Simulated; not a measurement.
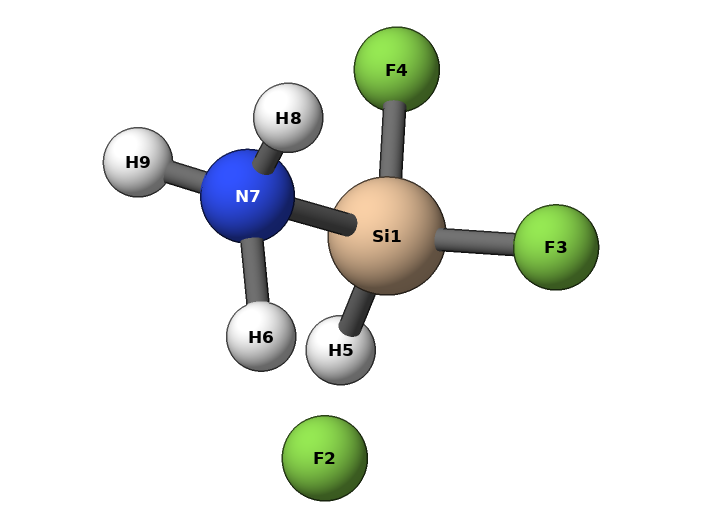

The questions are on Mulliken charges. Geometry: start. Properties computed with RKS PBE0-D4/def2-SVP.

Which atom carries the highest charge (most positive or least negative)?

Answer. Si1 (0.94 e).

And the lowest?

Answer. F2 (−0.48 e).

Give the Mulliken charges atom by atom.

```
atom  value (e)
 Si1       0.94
  F2      −0.48
  F3      −0.32
  F4      −0.35
  H5      −0.06
  H6       0.29
  N7      −0.37
  H8       0.18
  H9       0.18
```

Mulliken values depend strongly on the basis set and can even reverse the polarity of a bond.

Run time: the PBE0-D4/def2-SVP run behind this (9 atoms in its input) needed 35 s of wall time on 4 threads of Arm Neoverse V2. The host was shared with other jobs. The program was a development build.
